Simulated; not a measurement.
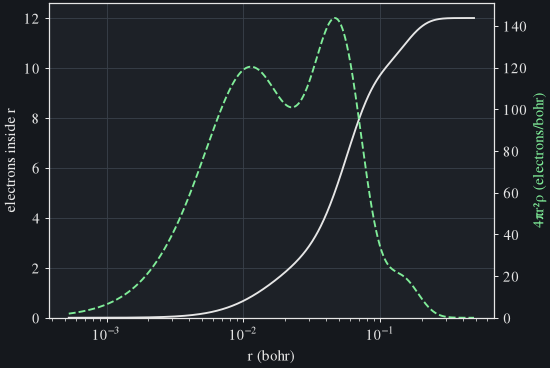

The Am⁸³⁺ ion; electrons: [Ne] 3s2. Method: non-relativistic Kohn-Sham, exchange-only LDA, spin-polarised, spherical densities, point nucleus; computed with the in-house radial solver.

The plot shows the number of electrons inside radius r (solid) and the radial density 4πr²ρ (dashed).

What does the plot show?

The count levels off at 12 electrons. Half of them lie within 0.0533 bohr, 90 % within 0.144 bohr and 99 % within 0.236 bohr. The radial density has a minimum at 0.0226 bohr, where the count stands at 2.1; this parts the shells that the density resolves.

The run behind this took 0.14 s of wall time on one thread of Arm Neoverse N1. The host was shared with other jobs.
